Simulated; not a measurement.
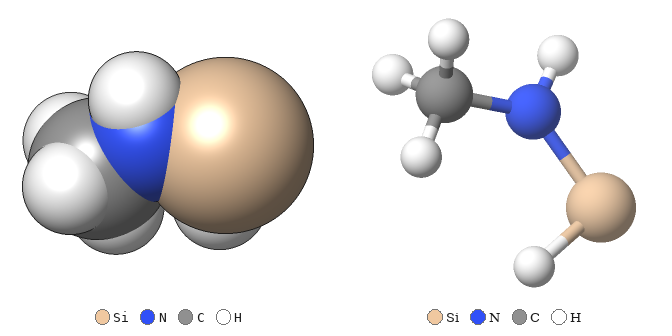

The same structure drawn twice, from different directions.

Computed geometry: PBE0-D4/def2-TZVP optimisation.

> Count the atoms of each element.

CH5NSi, 8 atoms: 1 carbon, 5 hydrogen, 1 nitrogen and 1 silicon.

> Which point group does it belong to?

Cs.

The parts below concern this one geometry. Atoms keep their numbers from picture to picture.

Thermal motion

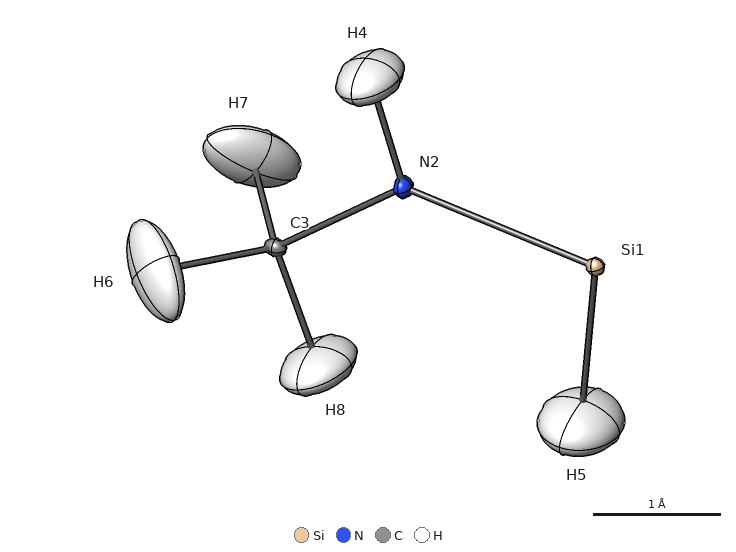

Displacement ellipsoids at the 50 % level, enlarged 1.5 times, from the internal vibrations of the free molecule (harmonic, no overall translation or rotation; no half-axis is drawn under 0.075 Å). Vibrations computed with RKS PBE0-D4/def2-TZVP. Temperature: 0 K (zero-point motion alone).

List U_eq and the three principal root-mean-square amplitudes for each kind of atom.

```tsv
atom	U_eq (Å²)	rms amplitudes (Å)
Si1	0.00028	0.011, 0.014, 0.023
N2	0.0014	0.028, 0.039, 0.042
C3	0.00088	0.022, 0.024, 0.040
H4	0.0130	0.076, 0.113, 0.144
H5	0.0194	0.091, 0.145, 0.170
H6, H7	0.0182	0.076, 0.115, 0.189
H8	0.0163	0.074, 0.130, 0.163
```

Charges

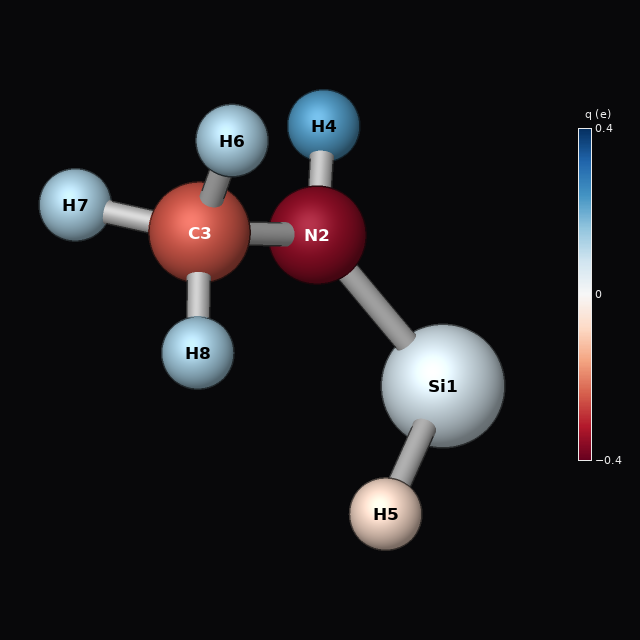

Atoms are coloured by their Mulliken charges. Level of theory: RKS PBE0-D4/def2-TZVP.

List the Mulliken charges.

```
atom  value (e)
 Si1       0.06
  N2      −0.35
  C3      −0.25
  H4       0.22
  H5      −0.07
  H6       0.13
  H7       0.13
  H8       0.13
```

Electronic properties

Properties computed with RKS PBE0-D4/def2-TZVPP.

> What is the HOMO energy (Kohn–Sham orbital)?

−6.27 eV.

> What is the dispersion correction?

−10.8 kJ/mol.

> Estimate the HOMO–LUMO gap.

4.84 eV.

Mulliken values depend strongly on the basis set and can even reverse the polarity of a bond.

Wall times with 8 atoms in the input: PBE0-D4/def2-TZVPP, 2.2 s; PBE0-D4/def2-TZVP relaxation, 13 s; PBE0-D4/def2-TZVP vibrational analysis, 72 s. They ran on 4 threads of Intel Xeon at 2.5 GHz. Launch command: `dft run in.yaml --threads 4 --pin off --events-out ev --progress --plain --max-ram 9574MiB`. This isn't a like-for-like benchmark. The hosts were shared, and the program was a development build.
